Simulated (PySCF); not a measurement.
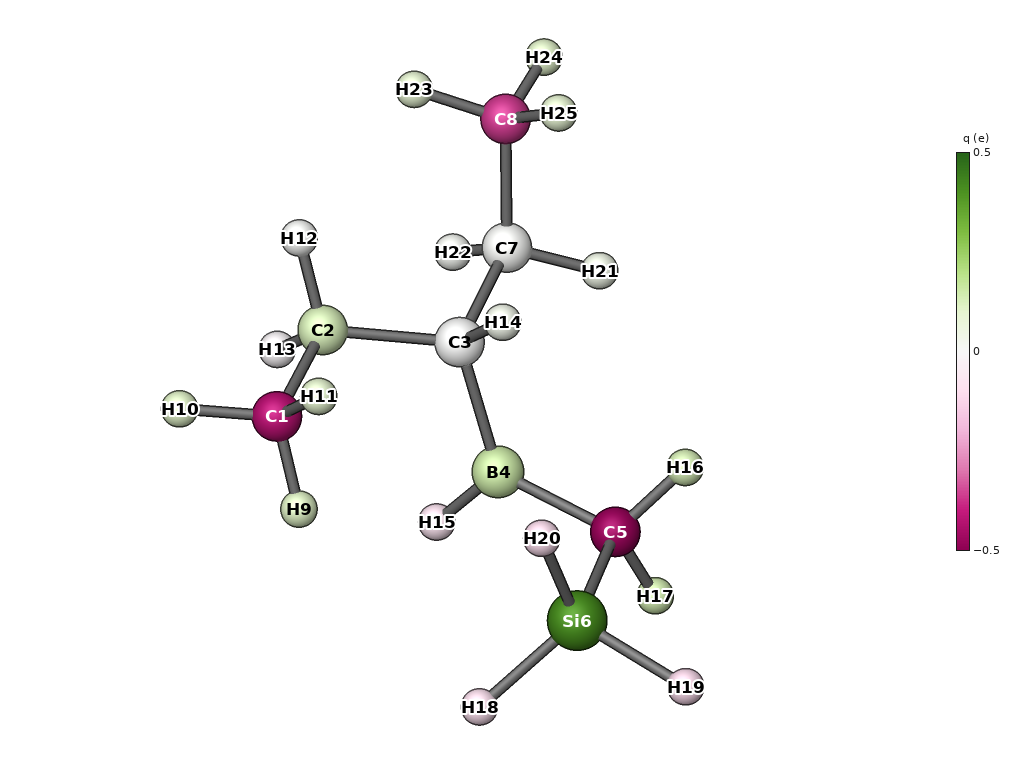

Atoms are coloured by their ESP-fitted charges. The computed structure is the end point of a GFN2-xTB optimisation. No frequency run is at hand to confirm it as a minimum. Properties computed with PBE0/pcSseg-1, gas phase (PySCF 2.14.0).

### Which atom carries the highest charge (most positive or least negative)?

Si6 (0.41 e).

### And the lowest?

C5 (−0.48 e).

Give the ESP-fitted charges atom by atom.

```json
{"atom": "C1", "value (e)": "−0.42"}
{"atom": "C2", "value (e)": "0.13"}
{"atom": "C3", "value (e)": "0.00"}
{"atom": "B4", "value (e)": "0.15"}
{"atom": "C5", "value (e)": "−0.48"}
{"atom": "Si6", "value (e)": "0.41"}
{"atom": "C7", "value (e)": "0.01"}
{"atom": "C8", "value (e)": "−0.36"}
{"atom": "H9", "value (e)": "0.11"}
{"atom": "H10", "value (e)": "0.11"}
{"atom": "H11", "value (e)": "0.10"}
{"atom": "H12", "value (e)": "0.00"}
{"atom": "H13", "value (e)": "−0.01"}
{"atom": "H14", "value (e)": "0.04"}
{"atom": "H15", "value (e)": "−0.08"}
{"atom": "H16", "value (e)": "0.13"}
{"atom": "H17", "value (e)": "0.14"}
{"atom": "H18", "value (e)": "−0.09"}
{"atom": "H19", "value (e)": "−0.11"}
{"atom": "H20", "value (e)": "−0.10"}
{"atom": "H21", "value (e)": "0.04"}
{"atom": "H22", "value (e)": "0.01"}
{"atom": "H23", "value (e)": "0.09"}
{"atom": "H24", "value (e)": "0.10"}
{"atom": "H25", "value (e)": "0.09"}
```

The geometry is semi-empirical. Around B, Si such bond lengths and angles can be off by a tenth of an ångström or more and by several degrees, and values that hang on the shape move with them.

Run time: the PBE0/pcSseg-1 NMR shielding run behind this (25 atoms in its input) took 38 s of wall time on one thread of Arm Neoverse V2, with a peak memory of 1.1 GiB. The host was shared with other jobs.
